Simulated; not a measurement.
# CBF2 (charge +1, triplet): what the fields show

Input

```
crystal:
  periodic: [false, false, false]
  atoms:
    - symbol: C
      position_ang: [0.193059, -1.245303, -0.777284]
    - symbol: B
      position_ang: [-0.693064, -0.324268, -0.159048]
    - symbol: F
      position_ang: [-1.298786, 0.651797, 0.331334]
    - symbol: F
      position_ang: [0.548911, -2.368846, -1.173072]
basis:
  gaussian: {orbitals: def2-TZVPD}
total_charge: 1
magnetization: {spin_polarized: true, initial_magnetization: 2}
hamiltonian: {xc: pbe0}
output: {forces: true, orbitals: {seedname: orbitals}}
```

Run with:

```sh
dft run input.yaml --threads 1 --pin off --max-ram 2610MiB --events-out events.jsonl --progress --plain --runs-dir runs
```

Geometry: B3LYP/6-31G*.

Computed with an electronic-structure code, isolated molecule in a Gaussian basis; Kohn-Sham density functional theory, functional PBE0.

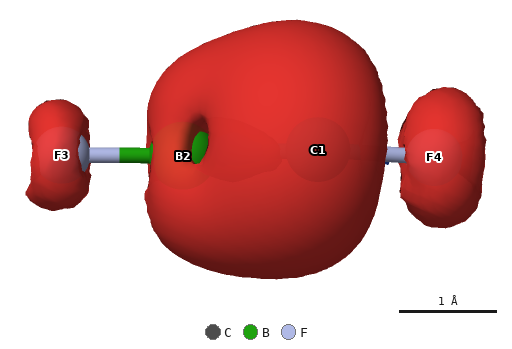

Figure 1. Isosurfaces of the spin density (α minus β) at +0.04 (red) and −0.04 e/Å³ (blue), seen from one side.

Q: Which atoms carry the spin?

A: The unpaired spin (2 electrons) lies mostly on C1 (about 1.2), B2 (about 0.5), F4 (about 0.2) and F3 (about 0.1), in electrons by Hirshfeld's partition.

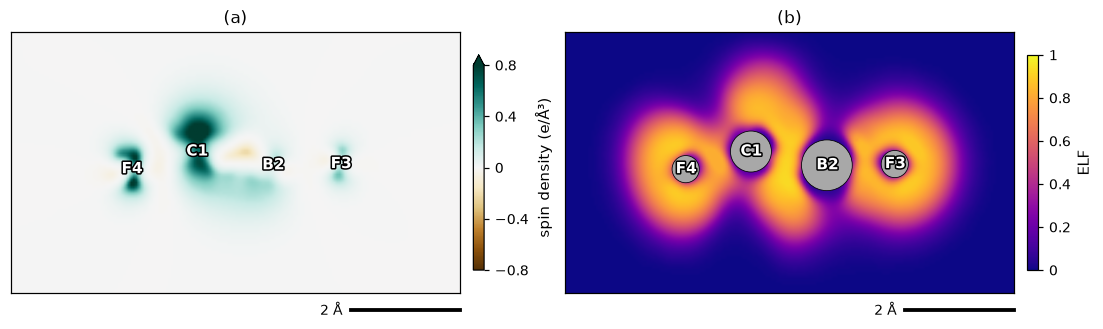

Figure 2. (a) spin density (α minus β); (b) ELF on the molecular plane. Grey discs cover the atomic cores in the ELF map.

Q: Describe what can be read from this map.

A: Atoms in the plane: C, B and F. C–F (1.24 Å): the ELF peaks at about 0.80 between the atoms; a shared but strongly polarised pair. B–F (1.25 Å): the ELF peaks at about 0.85 between the atoms (a short, strongly polar bond). C–B (1.42 Å): the ELF peaks at about 0.90 between the atoms; localised, covalent bonding. The ELF also peaks beside F4 and F3, away from the bonds: non-bonding electrons, paired or unpaired.

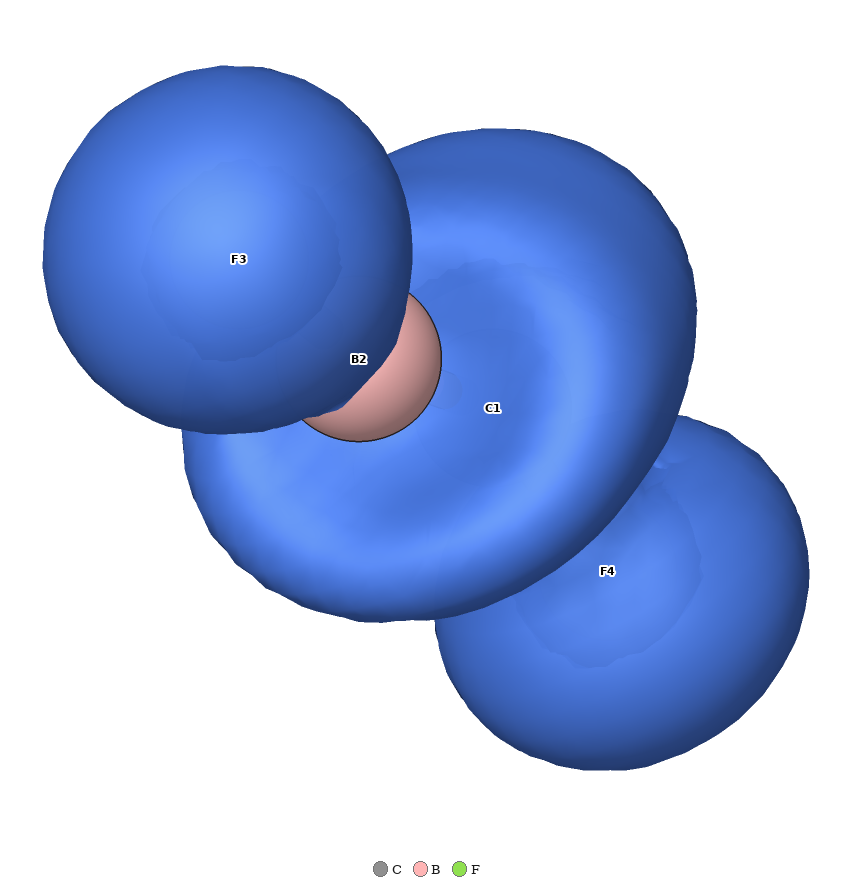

Figure 3. Isosurface of the ELF at 0.75 (blue), seen at an oblique angle. Only the valence region is drawn (cores and ρ < 0.01 e/Å³ removed).

Q: Identify the bonds, lone pairs and shells in this picture.

A: The surface consists of one region between bonded B–C atoms (shared pairs) and two regions on F in which the atom's valence shell and bonds are merged.

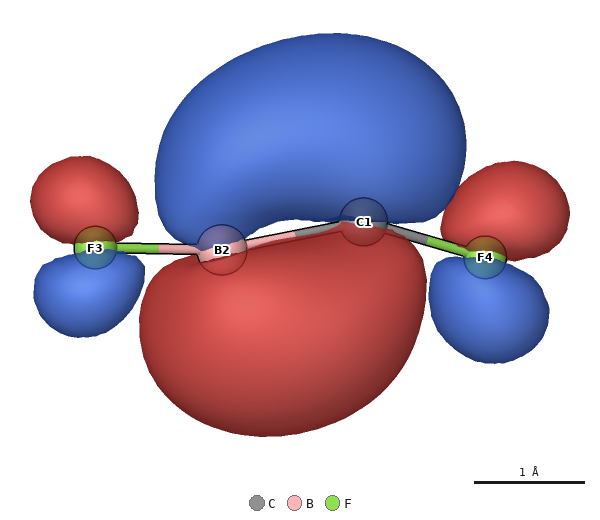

Figure 4. The LUMO (β) at ±0.1 Å⁻³ᐟ² (blue and red are the two phases), seen at a tilt.

Q: What is the character of this orbital?

A: Its weight (Hirshfeld) is mainly on C1 (about 50 %), B2 (about 35 %), F4 (about 10 %) and F3 (about 5 %); it is symmetric in the molecular plane (an in-plane orbital: σ, lone-pair or in-plane π type). Its energy is −11.25 eV.

Run time: the run behind this (4 atoms in its input) needed 4.5 s (wall time) on one thread of Intel Xeon 6975P-C (Granite Rapids). The host was shared, and the program was a development build.
